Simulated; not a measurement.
Run report: TaHBrCl5, molecular dynamics (part 1 of 3)

TaHBrCl5, computed with RHF/def2-SVP.

It belongs to a series of runs on one base structure; here: dynamics from the highest image of the converged band.

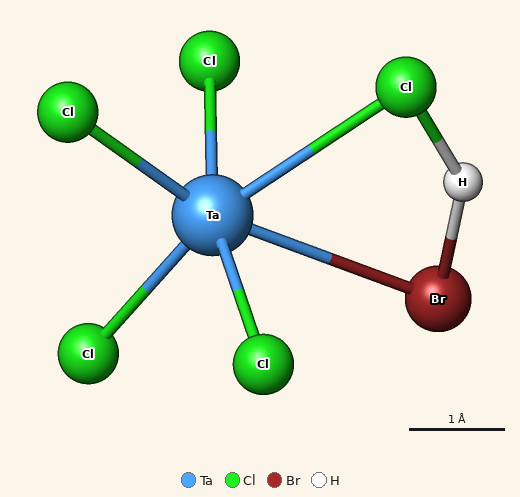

The structure as given in the input (ball-and-stick view, seen at a tilt). Sticks mark near contacts.

### The input
```yaml
crystal:
  periodic: [false, false, false]
  atoms:
    - { symbol: Ta, position_ang: [-0.095888, -0.249791, 0.176979] }
    - { symbol: Cl, position_ang: [2.419935, 0.447566, 0.386792] }
    - { symbol: Cl, position_ang: [-0.172996, 0.087113, 2.484134] }
    - { symbol: Cl, position_ang: [0.444308, -0.769565, -2.031678] }
    - { symbol: Cl, position_ang: [-0.801435, 1.85989, -0.32074] }
    - { symbol: Cl, position_ang: [-2.043644, -1.441081, 0.138801] }
    - { symbol: Br, position_ang: [1.459812, -2.521766, 0.818519] }
    - { symbol: H, position_ang: [2.375709, -1.107567, 0.672293] }
basis:
  gaussian: { orbitals: def2-SVP }
hamiltonian:
  xc: hf
md:
  timestep: 0.5
  n_steps: 200
  ensemble: nve
  temperature: 100.0
  initial_velocities: maxwell_boltzmann
  seed: 3623
```

Run on 4 threads of Arm Neoverse V2, 24 GiB of memory available, shared host.

Run as:
```bash
dft run input.yaml --threads 4 --pin off --max-ram 5120MiB --backend cpu --events-out ev --progress --plain --runs-dir out
```

### What the program printed
```
Engine: dft, aarch64-unknown-linux-gnu
Functional definition: HF
  exchange = exact_x
  correlation = 0
1596 factors; integrals over basis functions are off by at most 3.6e-4 eV
mean field evaluation 1: about -134039.0166 eV, gradient 4.8e1 eV
mean field evaluation 2: about -134039.2386 eV, gradient 4.8e1 eV
mean field evaluation 4: about -134045.7410 eV, gradient 2.7e0 eV
mean field evaluation 8: about -134045.7953 eV, gradient 3.6e-1 eV
mean field -134045.79654141 eV, -4926.0921633926 hartree, gradient 1.9e-5 eV, S^2 0.000000; 0 other end points of the search recorded, 0 dependent functions left out
the calculation of the forces begins
reference -134045.79654141 eV, -4926.0921633926 hartree; 67, 67 occupied and 92, 92 virtual orbitals, 1596 factors
md step     0: t =     0.00 fs  T =   100.0 K  F+E_penalty+E_count = -134045.79654141 eV  E_kin = 0.077556 eV  conserved = -134045.71898541 eV  (39 SCF iters)
these checks for a lower state are left out or cut short: starts, cluster_reference, orbital_swaps, neighbouring_geometries, increment
1596 factors; integrals over basis functions are off by at most 3.7e-4 eV
mean field evaluation 16: about -134045.4630 eV, gradient 5.8e-3 eV
mean field -134045.79654278 eV, -4926.0921634429 hartree, gradient 1.6e-5 eV, S^2 0.000000; 0 other end points of the search recorded, 0 dependent functions left out
the calculation of the forces begins
reference -134045.79654278 eV, -4926.0921634429 hartree; 67, 67 occupied and 92, 92 virtual orbitals, 1596 factors
md step     1: t =     0.50 fs  T =   100.0 K  F+E_penalty+E_count = -134045.79654278 eV  E_kin = 0.077557 eV  conserved = -134045.71898529 eV  (42 SCF iters)
[... from here on the SCF iterations and repeated set-up lines of each step are left out, up to the last step ...]
md step     2: t =     1.00 fs  T =    99.9 K  F+E_penalty+E_count = -134045.79645635 eV  E_kin = 0.077471 eV  conserved = -134045.71898514 eV  (42 SCF iters)
md step     3: t =     1.50 fs  T =    99.7 K  F+E_penalty+E_count = -134045.79629137 eV  E_kin = 0.077307 eV  conserved = -134045.71898449 eV  (42 SCF iters)
md step     4: t =     2.00 fs  T =    99.4 K  F+E_penalty+E_count = -134045.79606397 eV  E_kin = 0.077081 eV  conserved = -134045.71898304 eV  (42 SCF iters)
md step     5: t =     2.50 fs  T =    99.0 K  F+E_penalty+E_count = -134045.79579754 eV  E_kin = 0.076817 eV  conserved = -134045.71898076 eV  (42 SCF iters)
md step     6: t =     3.00 fs  T =    98.7 K  F+E_penalty+E_count = -134045.79552362 eV  E_kin = 0.076545 eV  conserved = -134045.71897836 eV  (42 SCF iters)
md step     7: t =     3.50 fs  T =    98.4 K  F+E_penalty+E_count = -134045.79528047 eV  E_kin = 0.076305 eV  conserved = -134045.71897543 eV  (42 SCF iters)
md step     8: t =     4.00 fs  T =    98.2 K  F+E_penalty+E_count = -134045.79511555 eV  E_kin = 0.076143 eV  conserved = -134045.71897208 eV  (42 SCF iters)
md step     9: t =     4.50 fs  T =    98.1 K  F+E_penalty+E_count = -134045.79508550 eV  E_kin = 0.076118 eV  conserved = -134045.71896785 eV  (42 SCF iters)
md step    10: t =     5.00 fs  T =    98.4 K  F+E_penalty+E_count = -134045.79525858 eV  E_kin = 0.076296 eV  conserved = -134045.71896286 eV  (42 SCF iters)
md step    11: t =     5.50 fs  T =    99.0 K  F+E_penalty+E_count = -134045.79571524 eV  E_kin = 0.076758 eV  conserved = -134045.71895675 eV  (42 SCF iters)
md step    12: t =     6.00 fs  T =   100.1 K  F+E_penalty+E_count = -134045.79655118 eV  E_kin = 0.077601 eV  conserved = -134045.71894987 eV  (42 SCF iters)
md step    13: t =     6.50 fs  T =   101.8 K  F+E_penalty+E_count = -134045.79787783 eV  E_kin = 0.078936 eV  conserved = -134045.71894194 eV  (42 SCF iters)
md step    14: t =     7.00 fs  T =   104.3 K  F+E_penalty+E_count = -134045.79982488 eV  E_kin = 0.080892 eV  conserved = -134045.71893294 eV  (41 SCF iters)
md step    15: t =     7.50 fs  T =   107.8 K  F+E_penalty+E_count = -134045.80254057 eV  E_kin = 0.083618 eV  conserved = -134045.71892306 eV  (41 SCF iters)
md step    16: t =     8.00 fs  T =   112.5 K  F+E_penalty+E_count = -134045.80619021 eV  E_kin = 0.087277 eV  conserved = -134045.71891277 eV  (41 SCF iters)
md step    17: t =     8.50 fs  T =   118.7 K  F+E_penalty+E_count = -134045.81095049 eV  E_kin = 0.092048 eV  conserved = -134045.71890276 eV  (41 SCF iters)
md step    18: t =     9.00 fs  T =   126.5 K  F+E_penalty+E_count = -134045.81699780 eV  E_kin = 0.098104 eV  conserved = -134045.71889419 eV  (40 SCF iters)
md step    19: t =     9.50 fs  T =   136.2 K  F+E_penalty+E_count = -134045.82448842 eV  E_kin = 0.105598 eV  conserved = -134045.71889058 eV  (41 SCF iters)
md step    20: t =    10.00 fs  T =   147.8 K  F+E_penalty+E_count = -134045.83352090 eV  E_kin = 0.114626 eV  conserved = -134045.71889520 eV  (41 SCF iters)
md step    21: t =    10.50 fs  T =   161.4 K  F+E_penalty+E_count = -134045.84408655 eV  E_kin = 0.125174 eV  conserved = -134045.71891249 eV  (41 SCF iters)
md step    22: t =    11.00 fs  T =   176.7 K  F+E_penalty+E_count = -134045.85600326 eV  E_kin = 0.137054 eV  conserved = -134045.71894909 eV  (41 SCF iters)
md step    23: t =    11.50 fs  T =   193.2 K  F+E_penalty+E_count = -134045.86883544 eV  E_kin = 0.149827 eV  conserved = -134045.71900890 eV  (41 SCF iters)
md step    24: t =    12.00 fs  T =   209.8 K  F+E_penalty+E_count = -134045.88183318 eV  E_kin = 0.162739 eV  conserved = -134045.71909400 eV  (41 SCF iters)
md step    25: t =    12.50 fs  T =   225.3 K  F+E_penalty+E_count = -134045.89391871 eV  E_kin = 0.174720 eV  conserved = -134045.71919852 eV  (41 SCF iters)
md step    26: t =    13.00 fs  T =   237.9 K  F+E_penalty+E_count = -134045.90378764 eV  E_kin = 0.184483 eV  conserved = -134045.71930453 eV  (41 SCF iters)
md step    27: t =    13.50 fs  T =   246.0 K  F+E_penalty+E_count = -134045.91018498 eV  E_kin = 0.190805 eV  conserved = -134045.71938043 eV  (41 SCF iters)
md step    28: t =    14.00 fs  T =   248.8 K  F+E_penalty+E_count = -134045.91237420 eV  E_kin = 0.192989 eV  conserved = -134045.71938520 eV  (41 SCF iters)
md step    29: t =    14.50 fs  T =   246.8 K  F+E_penalty+E_count = -134045.91071126 eV  E_kin = 0.191424 eV  conserved = -134045.71928750 eV  (41 SCF iters)
md step    30: t =    15.00 fs  T =   242.4 K  F+E_penalty+E_count = -134045.90705929 eV  E_kin = 0.187969 eV  conserved = -134045.71909011 eV  (41 SCF iters)
md step    31: t =    15.50 fs  T =   239.6 K  F+E_penalty+E_count = -134045.90467865 eV  E_kin = 0.185828 eV  conserved = -134045.71885069 eV  (41 SCF iters)
md step    32: t =    16.00 fs  T =   243.3 K  F+E_penalty+E_count = -134045.90732874 eV  E_kin = 0.188659 eV  conserved = -134045.71867008 eV  (41 SCF iters)
md step    33: t =    16.50 fs  T =   256.7 K  F+E_penalty+E_count = -134045.91776103 eV  E_kin = 0.199115 eV  conserved = -134045.71864602 eV  (41 SCF iters)
md step    34: t =    17.00 fs  T =   280.4 K  F+E_penalty+E_count = -134045.93630222 eV  E_kin = 0.217489 eV  conserved = -134045.71881299 eV  (40 SCF iters)
md step    35: t =    17.50 fs  T =   311.1 K  F+E_penalty+E_count = -134045.96038435 eV  E_kin = 0.241268 eV  conserved = -134045.71911604 eV  (41 SCF iters)
md step    36: t =    18.00 fs  T =   342.9 K  F+E_penalty+E_count = -134045.98537736 eV  E_kin = 0.265935 eV  conserved = -134045.71944222 eV  (41 SCF iters)
md step    37: t =    18.50 fs  T =   369.5 K  F+E_penalty+E_count = -134046.00627271 eV  E_kin = 0.286588 eV  conserved = -134045.71968423 eV  (41 SCF iters)
md step    38: t =    19.00 fs  T =   386.2 K  F+E_penalty+E_count = -134046.01931970 eV  E_kin = 0.299536 eV  conserved = -134045.71978320 eV  (39 SCF iters)
md step    39: t =    19.50 fs  T =   391.0 K  F+E_penalty+E_count = -134046.02294608 eV  E_kin = 0.303208 eV  conserved = -134045.71973826 eV  (41 SCF iters)
md step    40: t =    20.00 fs  T =   384.5 K  F+E_penalty+E_count = -134046.01781805 eV  E_kin = 0.298233 eV  conserved = -134045.71958506 eV  (41 SCF iters)
md step    41: t =    20.50 fs  T =   370.0 K  F+E_penalty+E_count = -134046.00631885 eV  E_kin = 0.286946 eV  conserved = -134045.71937266 eV  (41 SCF iters)
md step    42: t =    21.00 fs  T =   351.6 K  F+E_penalty+E_count = -134045.99180720 eV  E_kin = 0.272662 eV  conserved = -134045.71914505 eV  (41 SCF iters)
md step    43: t =    21.50 fs  T =   333.9 K  F+E_penalty+E_count = -134045.97791811 eV  E_kin = 0.258982 eV  conserved = -134045.71893644 eV  (41 SCF iters)
md step    44: t =    22.00 fs  T =   321.4 K  F+E_penalty+E_count = -134045.96800075 eV  E_kin = 0.249228 eV  conserved = -134045.71877266 eV  (41 SCF iters)
md step    45: t =    22.50 fs  T =   317.2 K  F+E_penalty+E_count = -134045.96468672 eV  E_kin = 0.246012 eV  conserved = -134045.71867496 eV  (41 SCF iters)
md step    46: t =    23.00 fs  T =   323.5 K  F+E_penalty+E_count = -134045.96954089 eV  E_kin = 0.250878 eV  conserved = -134045.71866254 eV  (41 SCF iters)
md step    47: t =    23.50 fs  T =   340.4 K  F+E_penalty+E_count = -134045.98275943 eV  E_kin = 0.264007 eV  conserved = -134045.71875207 eV  (41 SCF iters)
md step    48: t =    24.00 fs  T =   366.2 K  F+E_penalty+E_count = -134046.00292510 eV  E_kin = 0.283972 eV  conserved = -134045.71895305 eV  (41 SCF iters)
md step    49: t =    24.50 fs  T =   396.7 K  F+E_penalty+E_count = -134046.02689832 eV  E_kin = 0.307641 eV  conserved = -134045.71925766 eV  (41 SCF iters)
md step    50: t =    25.00 fs  T =   426.0 K  F+E_penalty+E_count = -134046.05000309 eV  E_kin = 0.330378 eV  conserved = -134045.71962544 eV  (41 SCF iters)
md step    51: t =    25.50 fs  T =   447.1 K  F+E_penalty+E_count = -134046.06672722 eV  E_kin = 0.346758 eV  conserved = -134045.71996915 eV  (41 SCF iters)
md step    52: t =    26.00 fs  T =   453.8 K  F+E_penalty+E_count = -134046.07211615 eV  E_kin = 0.351957 eV  conserved = -134045.72015875 eV  (41 SCF iters)
md step    53: t =    26.50 fs  T =   443.2 K  F+E_penalty+E_count = -134046.06376521 eV  E_kin = 0.343706 eV  conserved = -134045.72005936 eV  (41 SCF iters)
md step    54: t =    27.00 fs  T =   417.9 K  F+E_penalty+E_count = -134046.04376221 eV  E_kin = 0.324142 eV  conserved = -134045.71962029 eV  (41 SCF iters)
md step    55: t =    27.50 fs  T =   387.2 K  F+E_penalty+E_count = -134046.01927375 eV  E_kin = 0.300307 eV  conserved = -134045.71896689 eV  (41 SCF iters)
md step    56: t =    28.00 fs  T =   363.7 K  F+E_penalty+E_count = -134046.00048768 eV  E_kin = 0.282086 eV  conserved = -134045.71840148 eV  (41 SCF iters)
md step    57: t =    28.50 fs  T =   358.2 K  F+E_penalty+E_count = -134045.99604056 eV  E_kin = 0.277800 eV  conserved = -134045.71824051 eV  (41 SCF iters)
md step    58: t =    29.00 fs  T =   373.7 K  F+E_penalty+E_count = -134046.00836964 eV  E_kin = 0.289789 eV  conserved = -134045.71858081 eV  (39 SCF iters)
md step    59: t =    29.50 fs  T =   403.7 K  F+E_penalty+E_count = -134046.03230152 eV  E_kin = 0.313080 eV  conserved = -134045.71922129 eV  (41 SCF iters)
md step    60: t =    30.00 fs  T =   436.0 K  F+E_penalty+E_count = -134046.05798699 eV  E_kin = 0.338165 eV  conserved = -134045.71982225 eV  (41 SCF iters)
md step    61: t =    30.50 fs  T =   458.8 K  F+E_penalty+E_count = -134046.07595060 eV  E_kin = 0.355816 eV  conserved = -134045.72013422 eV  (41 SCF iters)
md step    62: t =    31.00 fs  T =   465.3 K  F+E_penalty+E_count = -134046.08094662 eV  E_kin = 0.360845 eV  conserved = -134045.72010138 eV  (41 SCF iters)
md step    63: t =    31.50 fs  T =   455.4 K  F+E_penalty+E_count = -134046.07300466 eV  E_kin = 0.353190 eV  conserved = -134045.71981430 eV  (41 SCF iters)
md step    64: t =    32.00 fs  T =   434.3 K  F+E_penalty+E_count = -134046.05621135 eV  E_kin = 0.336798 eV  conserved = -134045.71941340 eV  (41 SCF iters)
md step    65: t =    32.50 fs  T =   409.5 K  F+E_penalty+E_count = -134046.03661676 eV  E_kin = 0.317597 eV  conserved = -134045.71901929 eV  (41 SCF iters)
md step    66: t =    33.00 fs  T =   388.9 K  F+E_penalty+E_count = -134046.02032876 eV  E_kin = 0.301617 eV  conserved = -134045.71871142 eV  (41 SCF iters)
md step    67: t =    33.50 fs  T =   378.7 K  F+E_penalty+E_count = -134046.01219927 eV  E_kin = 0.293667 eV  conserved = -134045.71853212 eV  (41 SCF iters)
md step    68: t =    34.00 fs  T =   382.4 K  F+E_penalty+E_count = -134046.01507996 eV  E_kin = 0.296580 eV  conserved = -134045.71850041 eV  (41 SCF iters)
md step    69: t =    34.50 fs  T =   400.8 K  F+E_penalty+E_count = -134046.02947347 eV  E_kin = 0.310852 eV  conserved = -134045.71862142 eV  (41 SCF iters)
md step    70: t =    35.00 fs  T =   431.4 K  F+E_penalty+E_count = -134046.05344811 eV  E_kin = 0.334561 eV  conserved = -134045.71888745 eV  (41 SCF iters)
md step    71: t =    35.50 fs  T =   468.7 K  F+E_penalty+E_count = -134046.08280094 eV  E_kin = 0.363530 eV  conserved = -134045.71927061 eV  (41 SCF iters)
md step    72: t =    36.00 fs  T =   505.3 K  F+E_penalty+E_count = -134046.11158313 eV  E_kin = 0.391876 eV  conserved = -134045.71970685 eV  (41 SCF iters)
md step    73: t =    36.50 fs  T =   532.7 K  F+E_penalty+E_count = -134046.13319626 eV  E_kin = 0.413112 eV  conserved = -134045.72008463 eV  (41 SCF iters)
md step    74: t =    37.00 fs  T =   544.1 K  F+E_penalty+E_count = -134046.14220280 eV  E_kin = 0.421952 eV  conserved = -134045.72025072 eV  (41 SCF iters)
md step    75: t =    37.50 fs  T =   537.2 K  F+E_penalty+E_count = -134046.13666474 eV  E_kin = 0.416598 eV  conserved = -134045.72006670 eV  (41 SCF iters)
md step    76: t =    38.00 fs  T =   516.5 K  F+E_penalty+E_count = -134046.12012133 eV  E_kin = 0.400610 eV  conserved = -134045.71951175 eV  (41 SCF iters)
md step    77: t =    38.50 fs  T =   493.7 K  F+E_penalty+E_count = -134046.10165715 eV  E_kin = 0.382878 eV  conserved = -134045.71877869 eV  (41 SCF iters)
md step    78: t =    39.00 fs  T =   482.9 K  F+E_penalty+E_count = -134046.09278208 eV  E_kin = 0.374546 eV  conserved = -134045.71823625 eV  (40 SCF iters)
md step    79: t =    39.50 fs  T =   494.7 K  F+E_penalty+E_count = -134046.10185039 eV  E_kin = 0.383646 eV  conserved = -134045.71820478 eV  (41 SCF iters)
md step    80: t =    40.00 fs  T =   529.5 K  F+E_penalty+E_count = -134046.12933947 eV  E_kin = 0.410633 eV  conserved = -134045.71870657 eV  (41 SCF iters)
md step    81: t =    40.50 fs  T =   577.8 K  F+E_penalty+E_count = -134046.16752764 eV  E_kin = 0.448081 eV  conserved = -134045.71944694 eV  (41 SCF iters)
md step    82: t =    41.00 fs  T =   625.1 K  F+E_penalty+E_count = -134046.20483473 eV  E_kin = 0.484788 eV  conserved = -134045.72004707 eV  (41 SCF iters)
md step    83: t =    41.50 fs  T =   659.2 K  F+E_penalty+E_count = -134046.23153110 eV  E_kin = 0.511246 eV  conserved = -134045.72028516 eV  (40 SCF iters)
md step    84: t =    42.00 fs  T =   674.5 K  F+E_penalty+E_count = -134046.24327302 eV  E_kin = 0.523114 eV  conserved = -134045.72015875 eV  (40 SCF iters)
md step    85: t =    42.50 fs  T =   672.5 K  F+E_penalty+E_count = -134046.24138940 eV  E_kin = 0.521591 eV  conserved = -134045.71979842 eV  (40 SCF iters)
md step    86: t =    43.00 fs  T =   659.8 K  F+E_penalty+E_count = -134046.23104344 eV  E_kin = 0.511684 eV  conserved = -134045.71935990 eV  (41 SCF iters)
md step    87: t =    43.50 fs  T =   644.6 K  F+E_penalty+E_count = -134046.21886464 eV  E_kin = 0.499903 eV  conserved = -134045.71896197 eV  (41 SCF iters)
md step    88: t =    44.00 fs  T =   634.8 K  F+E_penalty+E_count = -134046.21103538 eV  E_kin = 0.492360 eV  conserved = -134045.71867493 eV  (41 SCF iters)
md step    89: t =    44.50 fs  T =   636.4 K  F+E_penalty+E_count = -134046.21209232 eV  E_kin = 0.493560 eV  conserved = -134045.71853193 eV  (41 SCF iters)
```
